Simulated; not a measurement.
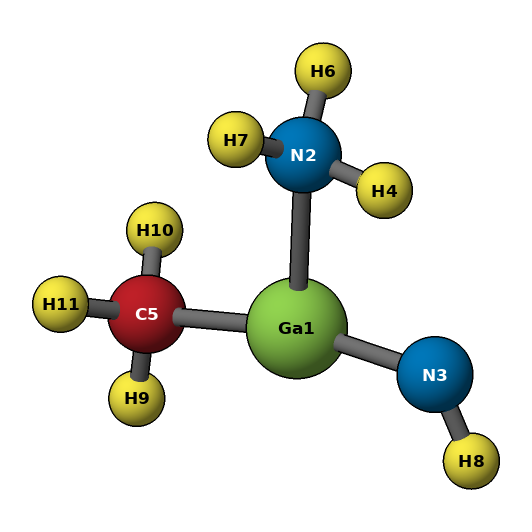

The questions are on Mulliken charges. Computed geometry: PBE0-D4/def2-TZVP optimisation. Level of theory: RKS PBE0-D4/def2-TZVP.

List the Mulliken charges.

```
atom  value (e)
 Ga1       0.31
  N2      −0.60
  N3      −0.67
  H4       0.31
  C5      −0.50
  H6       0.26
  H7       0.26
  H8       0.19
  H9       0.15
 H10       0.14
 H11       0.14
```

Mulliken values depend strongly on the basis set and can even reverse the polarity of a bond.

Time and hardware: a run of the PBE0-D4/def2-TZVP calculation behind this (11 atoms in its input) needed 29 s of wall time on 4 threads of Arm Neoverse V2. The host was shared with other jobs. The program was a development build.
